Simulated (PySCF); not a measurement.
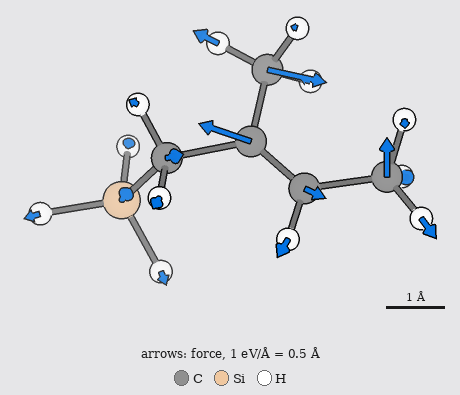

Starting geometry of C$_{5}$H$_{12}$Si with the computed forces as blue arrows. A ball-and-stick model, seen at a tilt.

The start comes from GFN2-xTB. Its atoms were then displaced at random by about 0.01 Å.

Computed with PBE0-D3(BJ)/def2-SVP geometry optimisation, gas phase in PySCF 2.14.0, density-fitted response routines. 

Is this structure relaxed? If not, where do the atoms go?

Answer. It isn't relaxed: the largest force vector, on a C atom, is 2.19 eV/Å. The final displacements follow the starting forces only in part (cosine between the two patterns 0.42). The atom that moves furthest after the best rigid fit is an H atom (0.082 Å). By element the largest moves are H 0.082 Å, C 0.040 Å, Si 0.027 Å. Among the contacts that change: C–H 1.067 → 1.099 Å, H–Si 1.465 → 1.497 Å, C–C 1.318 → 1.344 Å, C–C 1.475 → 1.498 Å. Bond angles that change, for instance: H–C–H 102.7° → 106.7°, C–C–C 114.5° → 117.0°, C–C–C 123.8° → 121.2°. The energy falls by 17.1 kJ/mol in 6 geometry steps.

Time and hardware: the PBE0-D3(BJ)/def2-SVP geometry optimisation behind this (18 atoms in its input) took 2.5 min of wall time on one thread of Intel Xeon at 2.5 GHz, with a peak memory of 0.6 GiB. The host was shared with other jobs, which can slow a run.
